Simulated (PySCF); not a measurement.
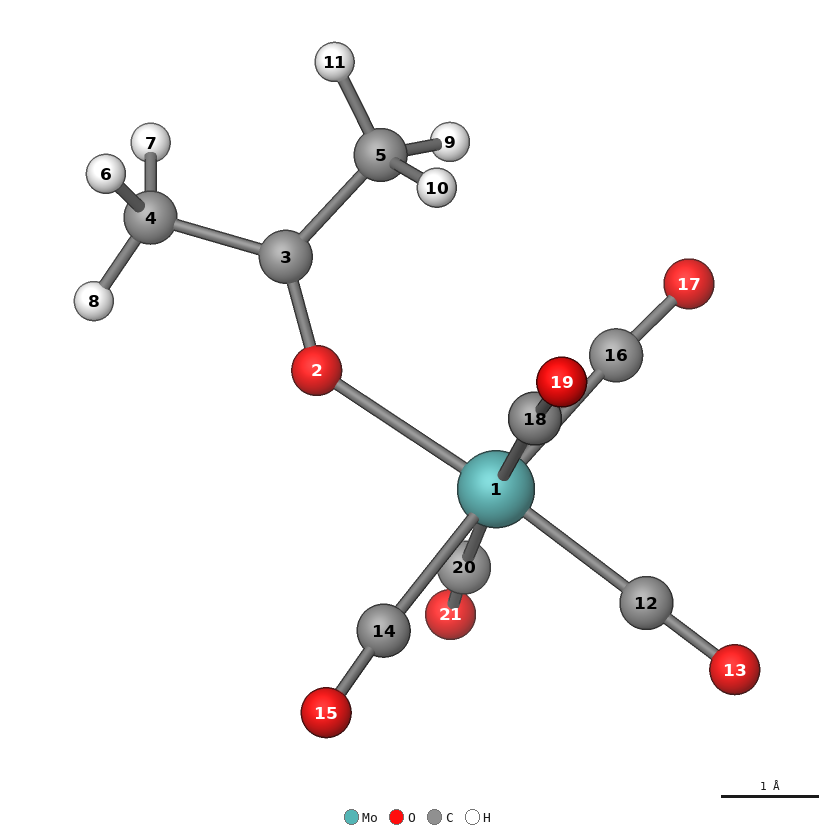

Atoms carry their numbers in the input. The species is neutral and a spin singlet. Computed geometry: PBE0-D3(BJ)/def2-SVP optimisation. No frequency run is at hand to confirm it as a minimum.

Give these bond angles: Mo1–O2–C3, Mo1–C18–O19, O2–Mo1–C12, O2–Mo1–C14, O2–Mo1–C18, C3–C4–H8, C3–C5–H9, C3–C5–H10, C12–Mo1–C16, C12–Mo1–C20, C14–Mo1–C18, C18–Mo1–C20.

| angle | degrees |
| --- | --- |
| Mo1–O2–C3 | 137.5 |
| Mo1–C18–O19 | 177.0 |
| O2–Mo1–C12 | 176.1 |
| O2–Mo1–C14 | 88.4 |
| O2–Mo1–C18 | 94.5 |
| C3–C4–H8 | 110.6 |
| C3–C5–H9 | 108.5 |
| C3–C5–H10 | 109.8 |
| C12–Mo1–C16 | 87.8 |
| C12–Mo1–C20 | 88.7 |
| C14–Mo1–C18 | 89.7 |
| C18–Mo1–C20 | 177.0 |

Timing: the PBE0-D3(BJ)/def2-SVP geometry optimisation behind this (21 atoms in its input) took 4.8 min on 2 threads of Intel Xeon 6975P-C, with a peak memory of 1.8 GiB. The host was shared with other jobs, which can slow a run.
